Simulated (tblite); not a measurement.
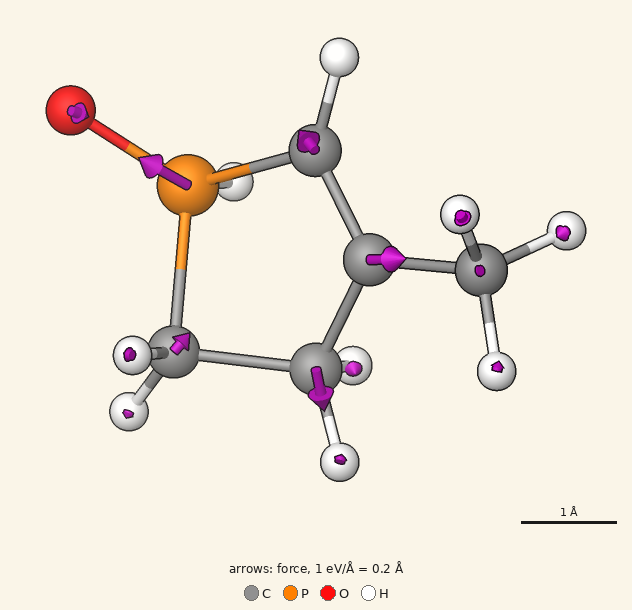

Starting geometry of C5H9OP with the computed forces as purple arrows. A ball-and-stick model, seen at a tilt.

Computed with GFN2-xTB geometry optimisation, gas phase in tblite 0.8.0. 

Question: What follows when this structure is relaxed?

Answer: It isn't relaxed: the largest force vector, on the P atom, is 3.80 eV/Å. The final displacements have little in common with the starting forces (cosine between the two patterns 0.19). After 88 geometry steps the energy has fallen by 0.664 eV. An H atom moves most after the best rigid fit: 0.92 Å. By element the largest moves are H 0.92 Å, O 0.31 Å, P 0.26 Å, C 0.24 Å. Some distances before and after: C–C 1.455 → 1.509 Å, C–C 1.524 → 1.490 Å, C–H 1.128 → 1.094 Å, O–P 1.490 → 1.464 Å. Among the angles between lasting bonds that change: P–C–C 93.7° → 105.0°, H–C–H 116.1° → 108.1°, C–P–O 112.6° → 119.7°. Among other motions, torsion angles change about C–C by about 50°, C–C by about 20°. Cost: 0.83 s on 1 thread of Arm Neoverse N1, on a shared host.
